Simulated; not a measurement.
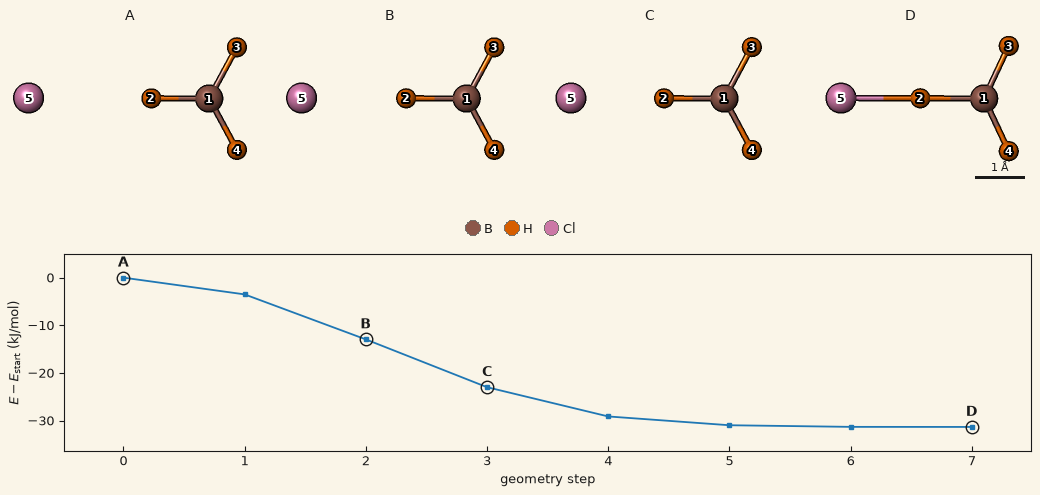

Frames of a relaxation of BH$_{3}$Cl (multiplicity 2), marked on the history of the run. A ball-and-stick model, seen face on.

The run was meant to prepare an end point of a later path (reaction) calculation, from a guessed geometry; whether the relaxed structure still is that end point isn't judged here.

Theory: UKS PBE-D4/cc-pVDZ. (collinear spin; force threshold 0.03 eV/Å; at most 50 steps)

### Describe the path.

Over 7 geometry steps the energy falls by 31.3 kJ/mol. The largest force component goes from 0.78 to 0.012 eV/Å. The largest move after the best rigid fit is that of Cl5, 0.68 Å. Largest moves by element: Cl 0.68 Å, H 0.23 Å, B 0.11 Å. Some distances before and after: H2–Cl5 2.561 → 1.654 Å, B1–H2 1.205 → 1.330 Å. New bonds form, among them: H2–Cl5 (2.56 → 1.65 Å). Bond angles that change, for instance: H3–B1–H4 123.1° → 129.7°, H2–B1–H3 118.5° → 115.1°. The run took 17 s on 1 thread of Arm Neoverse V1 (shared host), peak memory 0.12 GiB. From step 0 to 2: Cl5 moves most (0.27 Å), energy −13.0 kJ/mol. From step 2 to 3: Cl5 moves most (0.19 Å), energy −10.0 kJ/mol. From step 3 to 7: Cl5 moves most (0.21 Å), energy −8.34 kJ/mol.

```tsv
step	E − E(0), kJ/mol	largest force component, eV/Å
0	0.00	0.7821
1	-3.51	0.5190
2	-12.96	0.4271
3	-22.99	0.4795
4	-29.13	0.9122
5	-30.98	0.3189
6	-31.32	0.0566
7	-31.33	0.0124
```

Limits of the set-up: the start holds two separate molecules, 2.6 Å apart at their closest, whose relative position is a soft coordinate.
